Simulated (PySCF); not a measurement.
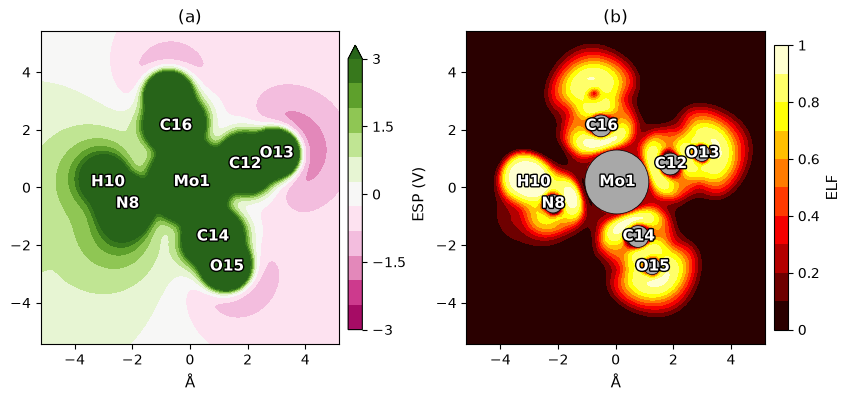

The picture shows: C₄H₆MoN₂O₄ (SMILES [NH3]->[Mo](<-[NH3])(<-[C-]#[O+])(<-[C-]#[O+])(<-[C-]#[O+])<-[C-]#[O+]). (a) molecular electrostatic potential; (b) ELF on the plane of atoms N8, Mo1 and C14. Grey discs cover the atomic cores in the ELF map.

Geometry: PBE0-D3(BJ)/def2-SVP; core potentials replace the inner electrons of Mo.

Level of theory: PBE0/def2-SVPD, SCF density, gas phase, scalar-relativistic core potentials on the heavy atoms in PySCF 2.14.0.

Input file:

```
{"job": {"kind": "uv", "xc": "PBE0", "basis": "def2-SVPD", "ip": false, "nstates": 10}, "charge": 0, "multiplicity": 1}
Mo    -0.302817     0.000818    -0.303901
N     -0.207391    -0.003344     2.032728
H     -1.120591    -0.326287     2.350148
H     -0.068870     0.917366     2.446701
H      0.478921    -0.629887     2.452768
C     -0.301649    -0.006510    -2.256999
O     -0.299415    -0.010549    -3.415565
N      2.030898    -0.005471    -0.170096
H      2.368513     0.417013    -1.034369
H      2.436735    -0.939152    -0.129654
H      2.442129     0.534430     0.591294
C     -2.255442     0.017842    -0.338822
O     -3.413988     0.026816    -0.357831
C     -0.375009     2.026108    -0.397542
O     -0.489976     3.165898    -0.517729
C     -0.410343    -2.023621    -0.385468
O     -0.540237    -3.162070    -0.505422
```

Run with:

```sh
OMP_NUM_THREADS=1 python probes_run.py task.json out
```

Describe what can be read from this map.

The plane passes through Mo, N, H, C and O nuclei. C–O (1.15 Å): the ELF peaks at about 0.85 between the atoms (a multiple bond). C–Mo (1.95 Å): the ELF peaks at about 0.90 in the valence shell of C, 0.6 Å from its nucleus, and is about 0.20 at the midpoint. Mo–N (2.34 Å): the ELF is about 0.10 at the midpoint. N–H (1.02 Å): the ELF climbs to about 1 towards the hydrogen, as it does in any bond to H (a covalent bond by its length). C–Mo (2.03 Å): the ELF peaks at about 0.90 in the valence shell of C, 0.6 Å from its nucleus, and is about 0.20 at the midpoint. The ELF also peaks beside O15, O13 and O17, away from the bonds: lone-pair regions. Outside the dense part of the molecule the potential is most negative (−1.6 V) near O13.

Run time: the TDDFT PBE0/def2-SVPD run behind this (17 atoms in its input) needed 4.8 min of wall time on one thread of Intel Xeon at 2.5 GHz, with a peak memory of 1.5 GiB. The host was shared, so the time is rough.
